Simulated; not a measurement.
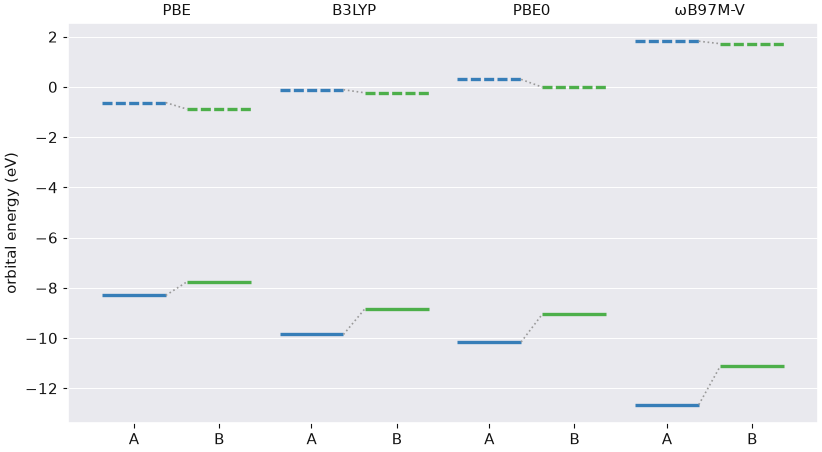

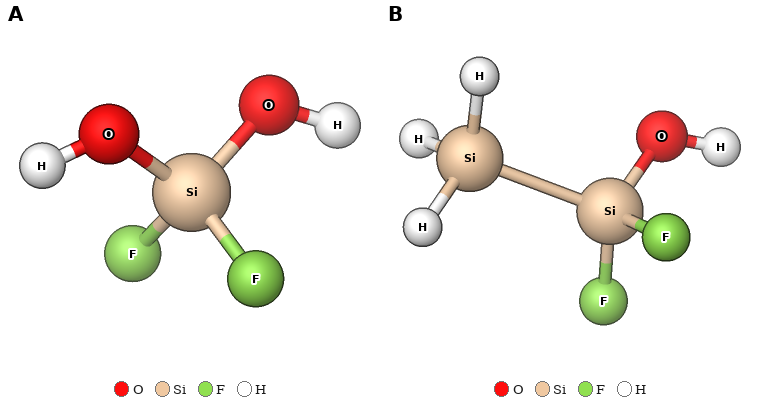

One change: A, SiH₂O₂F₂ (SMILES O[Si](O)(F)F), becomes B, Si₂H₄OF₂ (SMILES O[Si](F)(F)[SiH3]). OH on Si is replaced by SiH₃. HOMO (solid) and LUMO (dashed) computed in def2-TZVPP at PBE0-D4/def2-TZVP geometries, both minima by their frequencies, gas phase. Empty levels above zero depend strongly on the basis.

**What does the change do to HOMO and LUMO?**

PBE: the HOMO rises by 0.54 eV, the LUMO falls by 0.26 eV, and the separation goes from 7.67 to 6.87 eV. B3LYP: the HOMO rises by 1.02 eV, the LUMO falls by 0.12 eV, and the separation goes from 9.75 to 8.60 eV. PBE0: the HOMO rises by 1.12 eV, the LUMO falls by 0.31 eV, and the separation goes from 10.46 to 9.03 eV. ωB97M-V: the HOMO rises by 1.52 eV, the LUMO falls by 0.10 eV, and the separation goes from 14.47 to 12.85 eV.

**Do the functionals agree on the effect?**

They agree on the direction for both levels; the HOMO shift lies between 0.54 and 1.52 eV and the LUMO shift between −0.31 and −0.10 eV, while the separations themselves differ by up to 6.8 eV between functionals.
